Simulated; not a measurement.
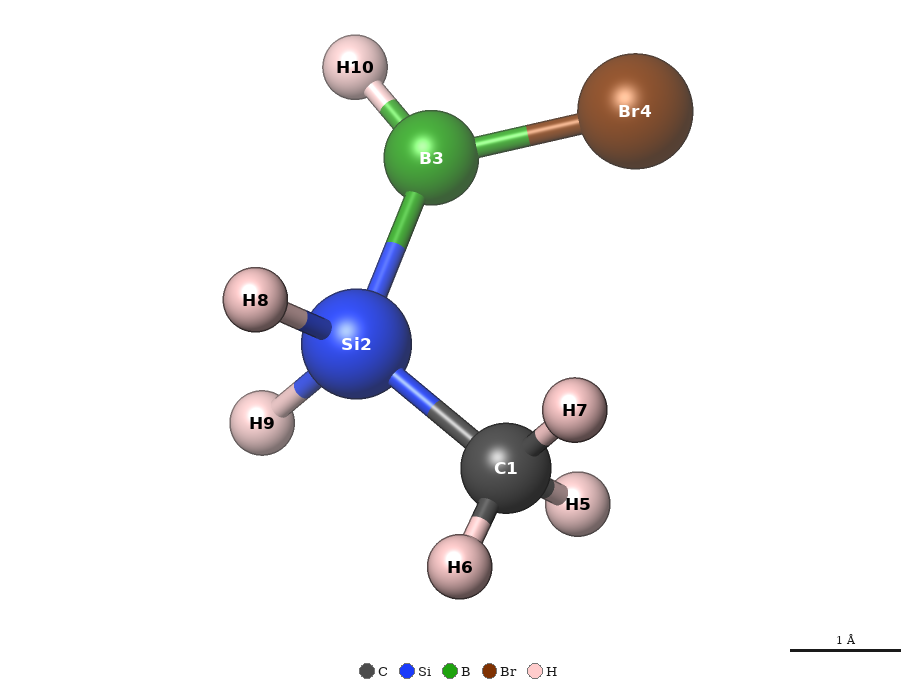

Orthographic view. Distant atoms are faded towards the background colour. Computed geometry: PBE-D4/def2-SVP optimisation. No frequency run is at hand to confirm it as a minimum.

Write a Z-matrix (Å, degrees) in the order of the atom numbers, with these reference atoms: 2 to 1; 3 to 2, 1; 4 to 3, 2, 1; 5 to 1, 2, 3; 6 to 1, 5, 2; 7 to 1, 6, 5; 8 to 2, 1, 6; 9 to 2, 8, 1; 10 to 3, 4, 2.

```
C  
Si   1   1.893
B    2   2.021   1   113.8
Br   3   1.916   2   120.4   1    -5.7
H    1   1.109   2   110.6   3   -61.8
H    1   1.108   5   108.3   2   122.1
H    1   1.109   6   108.4   5  -116.7
H    2   1.514   1   110.4   6    57.6
H    2   1.512   8   106.0   1   119.9
H    3   1.215   4   115.0   2   179.1
```

Run time: the run behind this (10 atoms in its input) needed 19 s on 4 threads of Intel Xeon at 2.6 GHz. The host was shared with other jobs. The program was a development build.
